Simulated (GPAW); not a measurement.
# Charge redistribution in NaF

NaF in the cubic space group Fm3̄m, a = 4.663 Å. The map shows the electron density less that of free, spherical, neutral atoms set at the same places, in a plane through a Na atom and its nearest F neighbour. It comes from a density by PBE in GPAW (a 550 eV cutoff and 7 × 7 × 7 k-points). The cell and the atoms were relaxed with PBE first. Orange marks more electrons than in the free atoms, purple fewer; grey discs hide the 0.65 Å about each nucleus in or near the plane.

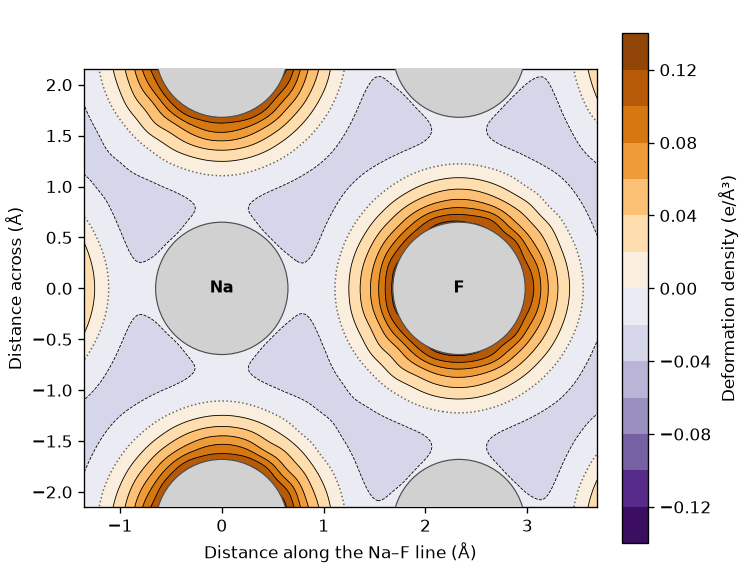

Na and F are 2.33 Å apart. Halfway between them the deformation density is 0.006 e/Å³. Hardly any density gathers halfway, as is usual where the bonding is mostly ionic. Summed over the region nearest to each atom, the charges are F −0.29 e and Na +0.29 e (positive: electrons lost).

Values given without a source come from calculations.

Measured cost: 4.5 s on 4 MPI ranks of Arm Neoverse V1, shared host (GPAW, SCF and density, PBE, NaF, 2 atoms, k-mesh 7×7×7, cutoff 550 eV).
